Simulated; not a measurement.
# Work function of Ag(110) under B

PBE in the unnamed code; the work function is that of the covered face.

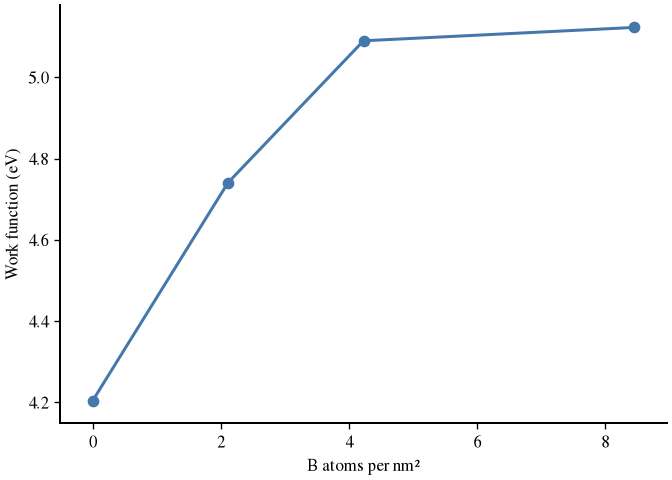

The clean face has 4.20 eV. With B the work function rises to 5.12 eV at 8.5 per nm², the densest layer that was run. Whether layers this dense form on the real surface isn't tested.

Values given without a source come from calculations.

Wall times in the study that this comes from, which may hold more runs than are used here (unnamed code, PBE, cutoff 420 eV), all on 4 threads of Arm Neoverse V1, shared host:

| run | formula | atoms | k-mesh | wall time |
| --- | --- | --- | --- | --- |
| relaxation of atoms | Ag | 5 | 7×10×1 | 27 s |
| relaxation of atoms and DOS | Ag20B | 21 | 4×5×1 | 9.3 min |
| relaxation of atoms and DOS | Ag10B | 22 | 4×5×1 | 9.4 min |
| relaxation of atoms | Ag5B | 6 | 7×10×1 | 55 s |
